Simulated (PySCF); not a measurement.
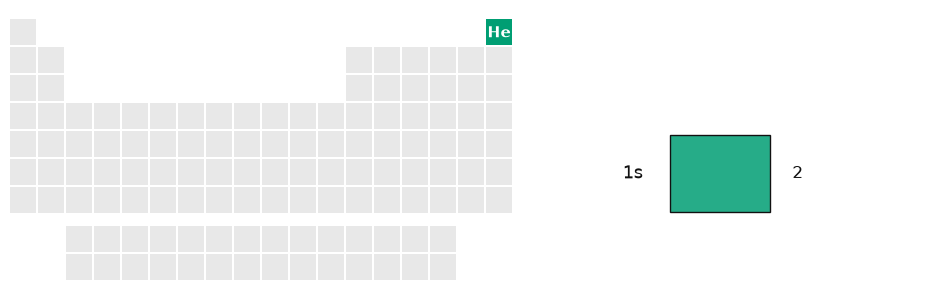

Fig. 1: Left, the place of helium in the periodic table; right, the outer shells of the nominal configuration: a box for each of the 2l + 1 orbitals, shaded by the share of the shell that is filled, with the electron count at the right.

**He: atomic calculation**

System: He, configuration 1s2, multiplicity 1.
Method: unrestricted r2SCAN, x2c-SVPall, spin-free X2C-1e, Gaussian nucleus (PySCF).

## Input file
```python
from pyscf import gto, scf, dft, mp, cc
import basis_set_exchange as bse
mol = gto.M(atom="He 0 0 0", charge=0, spin=0, symmetry="D2h",
            basis=gto.basis.parse(bse.get_basis("x2c-SVPall", elements=["He"], fmt="nwchem", header=False)),
            nucmod="G")
mf = dft.UKS(mol, xc="R2SCAN").sfx2c1e()
mf.irrep_nelec = {'Ag': (1, 1)}
mf.kernel()
```

The script is an equivalent of what the driver set up; the driver started from orbitals of its own, so the log can be shorter than this script's would be, and it computed the properties (radii, ⟨L²⟩, response) afterwards. It also set what the script leaves out: ang = 6. It held the occupations shell by shell, which the script's counts by irreducible representation don't always enforce.

Hardware: 1 thread of Arm Neoverse V2, 23 GiB of memory available, shared host.

Launched within a batch (the task file carries these settings):
```bash
OMP_NUM_THREADS=1 python <driver script> TASK.json OUT
```

## Output (extracts)
```
damping factor = 0
level_shift factor = 0
DIIS = <class 'pyscf.scf.diis.CDIIS'>
diis_start_cycle = 1
diis_space = 10
diis_damp = 0
SCF conv_tol = 1e-09
SCF conv_tol_grad = None
number electrons alpha = 1  beta = 1
XC functionals = R2SCAN
    J. W. Furness, A. D. Kaplan, J. Ning, J. P. Perdew, and J. Sun.,  J. Phys. Chem. Lett. 11, 8208-8215 (2020)
    J. W. Furness, A. D. Kaplan, J. Ning, J. P. Perdew, and J. Sun.,  J. Phys. Chem. Lett. 11, 9248-9248 (2020)
    J. W. Furness, A. D. Kaplan, J. Ning, J. P. Perdew, and J. Sun.,  J. Phys. Chem. Lett. 11, 8208-8215 (2020)
    J. W. Furness, A. D. Kaplan, J. Ning, J. P. Perdew, and J. Sun.,  J. Phys. Chem. Lett. 11, 9248-9248 (2020)
cycle= 1 E= -2.89758907498427  delta_E= -2.62e-06  |g|= 0.000688  |ddm|= 0.00267
cycle= 2 E= -2.89758927466124  delta_E= -2e-07  |g|= 0.00019  |ddm|= 0.000736
cycle= 3 E= -2.8975892911108  delta_E= -1.64e-08  |g|= 6.83e-10  |ddm|= 0.000159
cycle= 4 E= -2.8975892911108  delta_E= 8.88e-16  |g|= 4.11e-10  |ddm|= 2.28e-10
converged SCF energy = -2.8975892911108  <S^2> = -4.4408921e-16  2S+1 = 1
```

## Outcome

| quantity | value |
| --- | --- |
| outcome | converged |
| total energy | −2.897589 hartree |
| SCF iterations | 4 |

## What is odd here

This input holds a deliberate oddity: angular grid far too coarse. The program ran to the end. The state is spherical (⟨L²⟩ = 0), so a coarse angular grid should matter little or not at all here.

The PySCF run behind this took 0.01 s (wall time) on one thread of Arm Neoverse V2. The machine was shared, so the time is rough.
